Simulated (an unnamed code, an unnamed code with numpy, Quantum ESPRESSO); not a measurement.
# Quantum ESPRESSO and the unnamed code on the carriers of KCuCl2 (invented, CuAu-ordered zincblende type), part 4 of 4

Aim: do two plane-wave programs agree on the gap, masses and deformation potentials of KCuCl2 (invented, CuAu-ordered zincblende type)?

Quantum ESPRESSO 7.5 and the unnamed code; DFT PBEsol, scalar-relativistic, plane waves, GBRV ultrasoft pseudopotentials (the session's first sound run).

So far, gap (eV): step 4 (effective masses, Quantum ESPRESSO) 1.31. Also hole density-of-states mass at 300 K (m_e): step 5 (transport from the interpolated bands, Quantum ESPRESSO) 17.2.

**8. Effective masses, the unnamed code**

Level of this step: DFT PBEsol, scalar-relativistic, plane waves, PAW; PAW set soft_1 (unnamed code).

input.yaml reads:

```yaml
crystal:
  lattice:
    - [4.175127744, 0.0, 0.0]
    - [0.0, 4.175127744, 0.0]
    - [0.0, 0.0, 6.209476945]
  atoms:
    - { symbol: K, position: [0.0, 0.0, 0.0] }
    - { symbol: Cu, position: [0.5, 0.5, 0.5] }
    - { symbol: Cl, position: [0.0, 0.5, 0.3320197108] }
    - { symbol: Cl, position: [0.5, 0.0, 0.6679802892] }
kpoints:
  mp_grid: { grid: [6, 6, 4] }
hamiltonian:
  xc: pbesol
  pseudopotentials: { kind: paw, paw: { folder: soft_1 }, xc_functional: pbe }
scf:
  occupations: { method: gaussian, width: 0.01 }
  n_extra_bands: 10
output:
  eigenvalues: true
  eigenstates:
    kpoints:
      - [0.0, 0.0, 0.0]
      - [0.005315938, 0.0, 0.0]
      - [0.0, 0.005315938, 0.0]
      - [0.0, 0.0, 0.007906152]
      - [0.003758936, 0.003758936, 0.0]
      - [0.003758936, -0.003758936, 0.0]
      - [0.003758936, 0.0, 0.005590493]
      - [0.003758936, 0.0, -0.005590493]
      [... 151 more points cut here ...]
checkpoint:
  read: start.run
  write: ck
  compress: false
  write_wavefunctions: false
  write_every: 100000
```

On the command line:

```bash
$ dft run input.yaml --threads 4 --pin off --max-ram 9216MiB --backend cpu --events-out ev --progress --plain --runs-dir out
```

Numbers of over 12 decimals in the logs are rounded to 6 here.

Output:

```text
[...]
Crystal: 4 atoms, lattice volume = 108.242 Å³
Basis set: ecut = 420 eV, 2109 PW (Γ)
Bands: 31, of which v1, the nominal top of the filled ones, is band 21 counted from 1 (20 counted from 0)
Symmetry: 8 space group operations
[...]
k-points: 30 of 144 (time reversal used)
[...]
--- Band table (eV; the first three rows and the last of 30) ---
  k-point 0: bands = [... 17 lower, 3.4303, 4.1789, 4.1789, 4.2824, 5.6444, 7.5810, 9.3433, 9.5918, ... 6 higher]
  k-point 1: bands = [... 17 lower, 3.4166, 4.1908, 4.1908, 4.2171, 6.1328, 7.7149, 9.1383, 9.6264, ... 6 higher]
  k-point 2: bands = [... 17 lower, 3.4046, 4.1738, 4.2029, 4.2029, 7.0418, 7.2807, 9.0484, 9.8878, ... 6 higher]
  k-point 29: bands = [... 17 lower, 3.1885, 3.1885, 3.7211, 3.8531, 8.7815, 8.8717, 8.8717, 10.6088, ... 6 higher]
[key lines of the parts left out:]
SCF converged after 3 iterations
Free energy (F): -10230.644729 eV
Fermi energy:    4.980910 eV
```

Wall time 11 s (4 threads of Arm Neoverse V2, shared host); peak memory 0.53 GiB; 43 s of CPU time.

Numbers from this step:

```yaml
gap: 1.302 eV
least_direct_gap_at_the_extrema: 1.362 eV
```

Principal masses from central differences at 0.008 and 0.03 1/Å; none where several bands meet, where no mass tensor could be fitted or where the gap at the point is too small for a parabola. Band extrema:

```csv
band,point,k1,k2,k3,valleys in the zone,degeneracy,E - E_VBM (eV),direct gap there (eV),m1 (m_e),m2 (m_e),m3 (m_e),DOS mass of one valley (m_e),conductivity mass (m_e),non-parabolicity (1/eV)
conduction,Γ,0,0,0,1,1,1.302,1.362,0.39,0.39,0.438,0.405,0.405,-
valence,Γ-M 0.21,0.1031,0.1031,0,4,1,0,1.723,2.01,2.98,12.2,4.18,3.28,-
valence,"(0.13,0.13,-0.5)",0.1267,0.1267,-0.5,4,1,-0.0075,3.088,1.61,5.15,55.3,7.72,3.61,-
```

Cartesian directions of the cell. Directional masses, by row:

```csv
band,point,branch from the edge,offset from the edge (eV),m along 100 (m_e),m along 010 (m_e),m along 001 (m_e),m along 110 (m_e),m along 101 (m_e),m along 011 (m_e),m along 111 (m_e)
conduction,Γ,1,0,0.39,0.39,0.438,0.39,0.413,0.413,0.405
valence,Γ-M 0.21,1,0,2.41,2.41,12.5,2.01,4.01,4.01,2.77
valence,"(0.13,0.13,-0.5)",1,0,2.46,2.46,55.6,1.61,4.7,4.7,2.39
```

The refined gap is 1.302 eV, 25 meV under the value on the ground-state mesh, which misses an extremum.

**9. Transport from the interpolated bands, the unnamed code**

This step: DFT PBEsol, scalar-relativistic, plane waves, PAW; PAW set soft_1 (unnamed code with numpy post-processing).

Numbers from this step:

```
hole density-of-states mass at 300 K : 17 m_e, all valleys
gap used                             : 1.302 eV
```

Mean of the diagonal. Table of Seebeck coefficient by n-type doping:

```csv
n-type doping (cm^-3),300 K (μV/K),600 K (μV/K),900 K (μV/K)
1.0e17,-576,-669,-646
1.0e18,-378,-471,-524
3.0e18,-286,-377,-431
1.0e19,-191,-276,-329
3.0e19,-116,-190,-239
1.0e20,-58.9,-110,-150
3.0e20,-30.2,-59.2,-86.3
1.0e21,-14.2,-28.8,-43.3
```

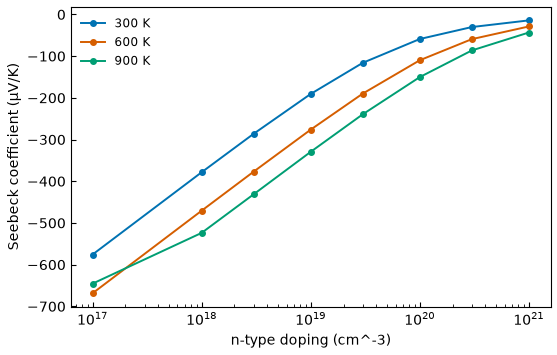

Seebeck coefficient, plotted against n-type doping.

Mean of the diagonal. The Seebeck coefficient by p-type doping:

```csv
p-type doping (cm^-3),300 K (μV/K),600 K (μV/K),900 K (μV/K)
1.0e17,990,1013,-557
1.0e18,791,847,236
3.0e18,697,752,529
1.0e19,593,649,648
3.0e19,498,554,586
1.0e20,395,450,486
3.0e20,300,356,392
1.0e21,196,252,288
```

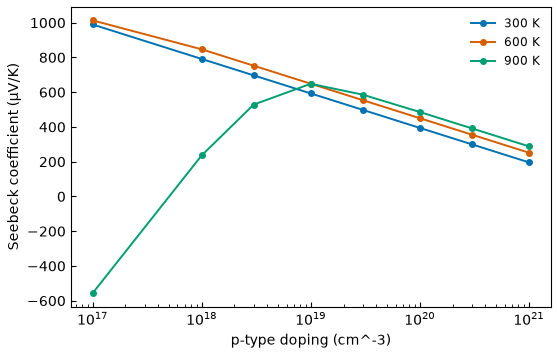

Seebeck coefficient against p-type doping.

Settings: bands on 14×14×10 points, 1390 star functions (5 a point), sums on 81×81×55; no shift of the gap.

The thermal density-of-states mass of electrons, 0.41 mₑ, agrees with 0.41 mₑ from the curvature and the valley count.

**10. Deformation potentials, the unnamed code**

Numbers from this step:

```
modulus for uniform scaling (Voigt)     : 29.6 GPa
conduction volume potential             : -3.512 eV, from the deepest semicore band
valence volume potential                : -1.677 eV, from the deepest semicore band
longitudinal constants                  : 42.5, 42.5, 37.6 GPa, along x, y and z of the run's Cartesian frame, ions relaxed
effective acoustic potentials           : 3.77, 1.92 eV, electrons and holes, as the scattering model takes them: the volume part, with a shear part where a uniaxial potential or b and d were obtained; below cubic symmetry the r.m.s. over the strain directions that were run, each counted once
volume deformation potential of the gap : -1.835 eV, dE_gap/dlnV
pressure coefficient of the gap         : 61.6 meV/GPa
```

Central differences at +-0.005; hydro per unit volume strain; mean over a degenerate set; potential at the nuclei: smooth potential under a Gaussian of 0.2 Å, mean over atoms; neither reference gives absolute potentials. Deformation, by row:

```csv
strain,band,point,kx (Å⁻¹),ky (Å⁻¹),kz (Å⁻¹),"dE/d(strain), from the electrostatic potential at the nuclei (eV)",the same from the deepest semicore band (eV),lowest branch less the mean (eV),highest branch less the mean (eV)
hydro,conduction,Γ,0,0,0,-2.107,-3.512,-,-
hydro,valence,Γ-M 0.21,-0.155,-0.155,0,-0.273,-1.677,-,-
xx,conduction,Γ,0,0,0,-2.331,-3.081,-,-
xx,valence,Γ-M 0.21,-0.155,-0.155,0,-0.567,-1.317,-,-
zz,conduction,Γ,0,0,0,-1.653,-4.349,-,-
zz,valence,Γ-M 0.21,-0.155,-0.155,0,0.317,-2.378,-,-
```

One per cent more volume, by uniform scaling, moves the gap of 1.30 eV by -18 meV.

**11. Zone-centre phonons and dielectric response, the unnamed code**

The response to fields and displacements at Γ gives ε∞, the Born charges and the optical modes.

This step: DFT PBEsol, scalar-relativistic, plane waves, PAW; PAW set soft_1 (unnamed code).

input.yaml, the sections that differ from step 8:

```yaml
scf:
  occupations: { method: fixed }
output:
  eigenvalues: true
phonons:
  method: dfpt
  dielectric: true
  rigid_motions: translations
# crystal, kpoints, hamiltonian: as in step 8
# checkpoint: removed
```

Output:

```text
[...]
Crystal: 4 atoms, lattice volume = 108.242 Å³
Basis set: ecut = 420 eV, 2109 PW (Γ), exchange–correlation on 60×60×90 points (8 copies of the dense FFT grid, shifted against one another)
Bands: 26, of which v1, the nominal top of the filled ones, is band 21 counted from 1 (20 counted from 0)
Symmetry: 8 space group operations
k-points: 76 of 144 (irreducible under 1 space group operation, time reversal used)
[...]
SCF iter   1: F=—  HF=-10232.449578 eV  |F-HF|=—  |Δ(HF+E_count)|=         —  Δρ=6.62e-2  dr2=5.50e0  ethr=3.10e-3  ⟨swp⟩=4.9  Hψ=7784  notcnv=0  defer=212
[...]
SCF iter  14: F=-10230.644690 eV  HF=-10230.644690 eV  |F-HF|=0.00e0  |Δ(HF+E_count)|=  5.82e-11  Δρ=1.76e-7  dr2=2.77e-11  ethr=1.00e-12  ⟨swp⟩=15.0  Hψ=14238  notcnv=0
SCF 1 converged in 14 iterations: F = -10230.644690 eV  dr2 = 2.77e-11
[...]
DFPT response loops at Γ: preconditioner auto → none (the input reference at scf.mixing.eps_inf says where Resta's filter doesn't serve); β = 0.50; Broyden in place of MSR1
── the response to a field inside a basis, on 8×8×6 k-points: an SCF that follows is theirs, and a resumed run solves both again ──
Bands: 22, of which v1, the nominal top of the filled ones, is band 21 counted from 1 (20 counted from 0)
k-points: 30 of 384 (time reversal used)
[...]
Eigensolver: Dense (30 Hₖ)
SCF iter   1: F=—  HF=-10230.639021 eV  |F-HF|=—  |Δ(HF+E_count)|=         —  Δρ=2.21e-4  dr2=1.52e-5  ethr=1.00e-1
[...]
SCF iter   5: F=-10230.639022 eV  HF=-10230.639022 eV  |F-HF|=1.34e-8  |Δ(HF+E_count)|=   1.04e-6  Δρ=6.61e-6  dr2=2.17e-8  ethr=3.83e-10
SCF 1 converged in 5 iterations: F = -10230.639022 eV  dr2 = 2.17e-8
[...]
SCF converged after 14 iterations
Free energy (F): -10230.644690 eV
[...]
Internal energy: -10230.644690 eV  (E = F + TS)
E sigma→0 (E₀):  -10230.644690 eV
Fermi energy:    4.317258 eV
[...]
--- Band table (eV; the first three rows and the last of 76) ---
  k-point 0: bands = [... 17 lower, 3.4303, 4.1788, 4.1788, 4.2824, 5.6443, 7.5808, 9.3433, 9.5918, ... 1 higher]
  k-point 1: bands = [... 17 lower, 3.4165, 4.1908, 4.1908, 4.2171, 6.1327, 7.7147, 9.1383, 9.6264, ... 1 higher]
  k-point 2: bands = [... 17 lower, 3.4045, 4.1738, 4.2029, 4.2029, 7.0417, 7.2805, 9.0484, 9.8876, ... 1 higher]
  k-point 75: bands = [... 17 lower, 3.1884, 3.1884, 3.7211, 3.8531, 8.7814, 8.8714, 8.8714, 10.6088, ... 1 higher]
--- Phonons (Γ-DFPT): 7 representative perturbations + reference, on 76 of 144 k-points (Σ response iterations 22) ---
  k mesh reduced under 1 symmetry operation, with k and −k counted as one. Each operation leaves every solved perturbation unchanged. A smaller set is not considered because the run solves the response to a homogeneous field
  ASR residual: 2.590e-4 → 0.000e0 eV/Å²; symmetrization residual: 9.801e-6 eV/Å²
  ASR residual per site (eV/Å²): 3.24e-5 2.59e-4 1.73e-5 1.73e-5
  Γ frequencies (cm⁻¹): 0.00 0.00 0.00 50.42 50.42 102.83 158.14 158.14 185.38 200.50 209.15 209.15
  ε∞ (high-frequency dielectric tensor):
        3.467263     0.000000     0.000000
        0.000000     3.467263     0.000000
        0.000000     0.000000     2.820367
  ε⁰ (static dielectric tensor: ions relaxed, cell fixed):
        5.430898     0.000000    -0.000000
        0.000000     5.430898    -0.000000
       -0.000000    -0.000000     4.338842
  ε⁰ − ε∞ (ionic part):
        1.963635     0.000000    -0.000000
        0.000000     1.963635    -0.000000
       -0.000000    -0.000000     1.518475
  softest optical mode at Γ: 50.42 cm⁻¹; the repairs (sum rule, projections) moved no ω² at Γ by more than (1.42 cm⁻¹)²
  Born effective charges Z* (e; rows j = field, columns β = displacement):
    site 0:
         0.99912    0.00000    0.00000
         0.00000    0.99912    0.00000
         0.00000    0.00000    1.49513
    site 1:
         1.17705    0.00000    0.00000
         0.00000    1.17705    0.00000
        -0.00000    0.00000    0.41969
    site 2:
        -1.35048    0.00000   -0.00000
         0.00000   -0.82569    0.00000
        -0.00000    0.00000   -0.95741
    site 3:
        -0.82569    0.00000    0.00000
         0.00000   -1.35048    0.00000
         0.00000    0.00000   -0.95741
  Z* charge neutrality: 1.385e-3 e pre-enforcement
  solved inside a basis spanned on kpoints, on 8×8×6 k-points, its susceptibility summed on 10×10×6: ε∞ is read to err by 1.0e-2, Z* by 2.0e-2 e (field_mesh: kpoints solves on kpoints); Z* is corrected for what the basis lacks
  optical modes at Γ without the LO–TO term, one row a degenerate level:
      ω (cm⁻¹)  modes    IR ((D/Å)²/amu)
         50.42      2             0.0052
        102.83      1             0.0321
        158.14      2             4.2569
        185.38      1             2.5440
        200.50      1             0.0000
        209.15      2             1.1832
  optical modes at Γ + LO–TO along q̂ = [1.0000, 0.0000, 0.0000]:
      ω (cm⁻¹)  modes    IR ((D/Å)²/amu)
         50.42      1             0.0026
         50.51      1             0.0010
        102.83      1             0.0321
        158.14      1             2.1284
        184.40      1             0.9515
        185.38      1             2.5440
        200.50      1             0.0000
        209.15      1             0.5916
        224.08      1             1.7702
  optical modes at Γ + LO–TO along q̂ = [0.0000, 1.0000, 0.0000]:
      ω (cm⁻¹)  modes    IR ((D/Å)²/amu)
         50.42      1             0.0026
         50.51      1             0.0010
        102.83      1             0.0321
        158.14      1             2.1284
        184.40      1             0.9515
        185.38      1             2.5440
        200.50      1             0.0000
        209.15      1             0.5916
        224.08      1             1.7702
  optical modes at Γ + LO–TO along q̂ = [0.0000, 0.0000, 1.0000]:
      ω (cm⁻¹)  modes    IR ((D/Å)²/amu)
         50.42      2             0.0052
        103.45      1             0.0104
        158.14      2             4.2569
        200.50      1             0.0000
        209.15      2             1.1832
        228.55      1             2.5657
```

Run time: 65 s. Hardware: 4 threads; peak memory 1.1 GiB.

Numbers from this step:

| Item | Value |
| --- | --- |
| VBM k | 0.1667, -0.1667, -0.5 |
| CBM k | 0, 0, 0 |
| point group | -42m |

ε∞:

```
3.47 0.00 0.00
0.00 3.47 0.00
0.00 0.00 2.82
```

ε₀ (ions relaxed, fixed cell):

```
5.43 0.00 0.00
0.00 5.43 0.00
0.00 0.00 4.34
```

Born charge (rows field, columns displacement) (e), principal values of the symmetric part by kind of site:

```csv
atom,atoms with these values,low,middle,high,mean
K1,1,1.00,1.00,1.50,1.16
Cu2,1,0.42,1.18,1.18,0.92
Cl3,2,-1.35,-0.96,-0.83,-1.04
```

In full for Cu2:

```
1.18 0.00 0.00
0.00 1.18 0.00
0.00 0.00 0.42
```

The ions raise the dielectric constant from 3.25 to 5.07, as means over the axes. At Γ itself the modes leave out the LO-TO term; with it the longitudinal polar modes lie above their transverse partners.

**12. Outcome**

| Item | Value |
| --- | --- |
| gap | 1.31 (Quantum ESPRESSO), 1.30 (unnamed code) eV |
| electron conductivity mass | 0.405 (Quantum ESPRESSO), 0.405 (unnamed code) mₑ |
| Seebeck, n-type 1e19 cm⁻³, 300 K | -191 (Quantum ESPRESSO), -191 (unnamed code) µV/K |
| Seebeck, p-type 1e19 cm⁻³, 300 K | 594 (Quantum ESPRESSO), 593 (unnamed code) µV/K |
| volume deformation potential of the gap | -1.81 (Quantum ESPRESSO), -1.83 (unnamed code) eV |
| pressure coefficient of the gap | 59.9 (Quantum ESPRESSO), 61.6 (unnamed code) meV/GPa |
| bulk modulus | 28.9 (Quantum ESPRESSO), 28.9 (unnamed code) GPa |

In words: The gaps differ by 6 meV. Among the quantities of the table that exceed 0.2 in their units, and the masses, the largest relative difference is in the pressure coefficient of the gap (2.8 %), and the median over these 7 is 0.2 %. The programs use different potentials, which explains part of the differences. Potentials of a single edge depend on each program's reference level, so only differences of edges are ranked here. The runs shown took, of CPU time, 5.8 min in the unnamed code, on shared hosts. The structure was relaxed in Quantum ESPRESSO beforehand. The strained runs behind the potentials are not shown. Semilocal functionals usually give gaps that are too small, and light masses that are too light along with them. The structure was built on a prototype and is not known to exist; its stability against other structures was not tested. A valley off the symmetry points is so flat that its masses mean little at room temperature. The PAW files were made for PBE, whichever functional acts on the valence electrons.

[Launcher and loader lines and one remark on files are left out of these logs.]

[Logs are printed without paths, hosts, clocks, repeated set-up lines and the standing remarks that a program may print on its own settings, such as how far it seeks lower states.]

[Hosts, paths, dates, database ids (printed as entryN), source tags and the programs' standing remarks are cut or masked in the printed files.]
